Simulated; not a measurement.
SiH3F (SMILES F[SiH3]): methods side by side

SiH3F has 5 atoms, charge 0, and is taken as a singlet. SMILES: `F[SiH3]`. The shape was relaxed beforehand at PBE0/def2-SVP.

Each level gives the adiabatic ionisation energy (to the doublet cation, shapes relaxed at PBE0/def2-SVP, no zero-point term) (eV). The values are calculated.

```csv
level,kind,program,value (eV),less CCSD(T)/def2-TZVPP,CPU time (all runs)
HF/def2-TZVPP,Hartree–Fock,unnamed code,10.92,-0.92,1.4 s
SVWN5/def2-TZVPP,LDA,unnamed code,11.58,-0.26,1.6 s
BLYP/def2-TZVPP,GGA,unnamed code,11.48,-0.36,2.6 s
r2SCAN/def2-TZVPP,meta-GGA,unnamed code,11.59,-0.25,6.1 s
B3LYP/def2-TZVPP,global hybrid,unnamed code,11.80,-0.04,3.1 s
CAM-B3LYP/def2-TZVPP,range-separated hybrid,unnamed code,11.83,-0.01,3.5 s
B2PLYP/def2-TZVPP,double hybrid,unnamed code,11.74,-0.10,6 s
RPA@PBE/def2-TZVPP,RPA,unnamed code,12.08,+0.24,5.5 s
CCSD(T)/def2-TZVPP,coupled cluster or CI,unnamed code,11.84,0.00,20 s
```

Differences are taken from CCSD(T)/def2-TZVPP for orientation; it has basis-set and higher-order errors of its own. The values span 10.92 to 12.08 eV. CPU times are rough (shared hosts): they show what a rung costs within a factor of a few.

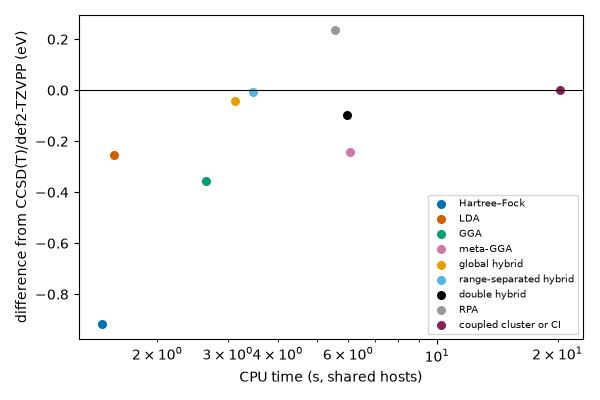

Difference from CCSD(T)/def2-TZVPP against processor time, one point a level.

Hardware for the timed run behind this: one thread of Arm Neoverse V2. The machine was shared with other jobs. The program was a development build.
